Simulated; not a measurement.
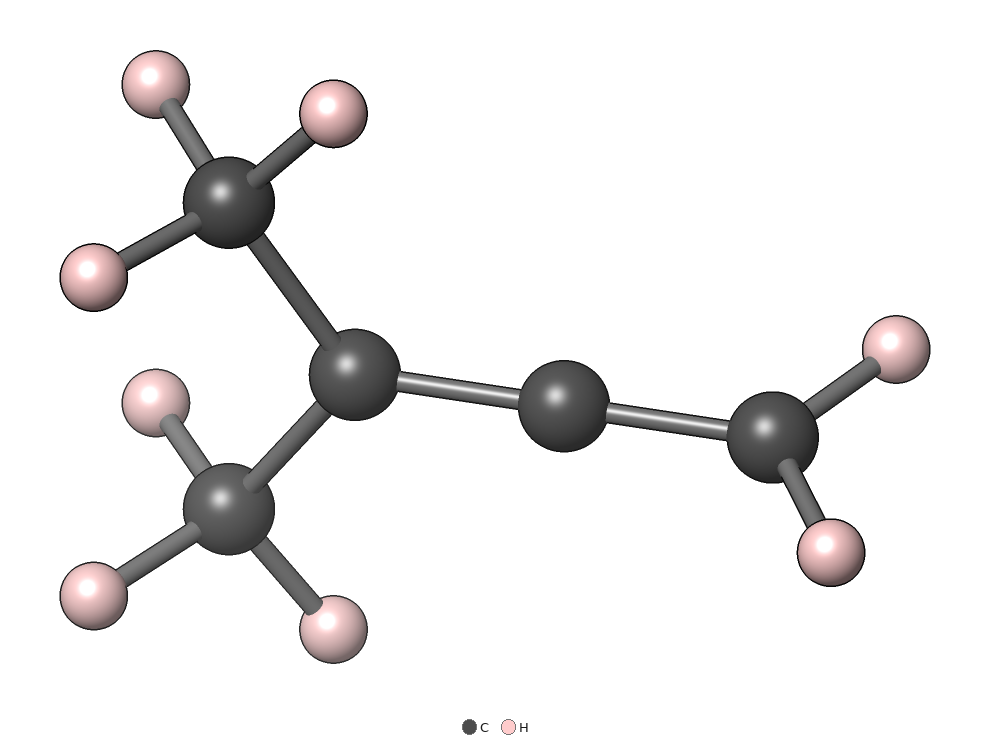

Starting geometry of the run.

The calculation was set up as follows.

```yaml
crystal:
  periodic: [false, false, false]
  atoms:
    - {symbol: C, position_ang: [-1.819517, 0.662098, -1.412957]}
    - {symbol: C, position_ang: [-0.831801, 0.301686, -0.646300]}
    - {symbol: C, position_ang: [0.157772, -0.059605, 0.122214]}
    - {symbol: C, position_ang: [0.832641, 0.914093, 1.044201]}
    - {symbol: C, position_ang: [0.675331, -1.468762, 0.126507]}
    - {symbol: H, position_ang: [-2.850237, 0.600021, -1.075892]}
    - {symbol: H, position_ang: [-1.649065, 1.038076, -2.417668]}
    - {symbol: H, position_ang: [0.757408, 0.573193, 2.082103]}
    - {symbol: H, position_ang: [0.391776, 1.907776, 0.972860]}
    - {symbol: H, position_ang: [1.899318, 0.988313, 0.808010]}
    - {symbol: H, position_ang: [0.593850, -1.903188, 1.128380]}
    - {symbol: H, position_ang: [1.735905, -1.487606, -0.145415]}
    - {symbol: H, position_ang: [0.127216, -2.100993, -0.571144]}
basis:
  gaussian: {orbitals: def2-SVP}
hamiltonian: {xc: {name: PBE}, dispersion: d3bj}
md: {timestep: 0.5 fs, n_steps: 20, ensemble: nvt_nose_hoover, temperature: 1000, initial_velocities: maxwell_boltzmann, seed: 151}
```

It was started with:

```sh
dft run in.yaml --threads 4 --pin off --events-out ev --progress --plain --max-ram 10444MiB
```

Result (its end):

```
mean field -5302.04835808 eV, -194.8466833021 hartree, gradient 3.1e-5 eV, S^2 0.000000; 1 other end points of the search recorded, 0 dependent functions left out
the calculation of the forces begins
reference -5302.04839381 eV, -194.8466846149 hartree; 19, 19 occupied and 91, 91 virtual orbitals, 1254 factors
md step    20: t =    10.00 fs  T =   507.8 K  F+E_penalty+E_count = -5302.29482471 eV  E_kin = 0.722032 eV  conserved = -5301.57492195 eV  (29 SCF iters)
Total energy: -5302.29486044 eV, -194.8557420965 hartree
Atom 0 at    -1.856996     0.596608    -1.452509 Å, force     2.874823    -0.040990     2.332383 eV/Å
Atom 1 at    -0.823485     0.373440    -0.592375 Å, force    -2.282574    -0.917304    -1.331612 eV/Å
Atom 2 at     0.191297    -0.071373     0.132366 Å, force    -0.050406     0.617253     0.908750 eV/Å
Atom 3 at     0.851500     0.941563     1.077242 Å, force    -0.167762    -1.350241    -2.057949 eV/Å
Atom 4 at     0.657439    -1.485184     0.117950 Å, force     1.325144    -0.122855    -2.495167 eV/Å
Atom 5 at    -2.909523     0.695044    -1.303306 Å, force    -1.221778    -0.352490     0.812855 eV/Å
Atom 6 at    -1.538695     1.108004    -2.313950 Å, force     0.534586     0.696080    -2.144473 eV/Å
Atom 7 at     0.763752     0.586191     2.085585 Å, force     0.026273     0.077608     1.245292 eV/Å
Atom 8 at     0.339356     1.830679     0.795773 Å, force    -0.642071     1.655790     0.627384 eV/Å
Atom 9 at     1.876792     1.086942     0.741789 Å, force     0.878312    -0.072123     0.225203 eV/Å
Atom 10 at     0.631539    -2.080016     0.990362 Å, force    -0.150808    -0.373659     2.258708 eV/Å
Atom 11 at     1.747123    -1.595199    -0.243084 Å, force    -1.016880     0.295678     0.216602 eV/Å
Atom 12 at     0.032340    -2.082118    -0.555916 Å, force    -0.106860    -0.112748    -0.597976 eV/Å
Dipole moment:     0.089937    -0.020927     0.066406 e Å
```

The run converged.

A run of the calculation behind this (13 atoms in its input) needed 23 s of wall time on 4 threads of Arm Neoverse V1. The host was shared, so the time is rough. The program was a development build.
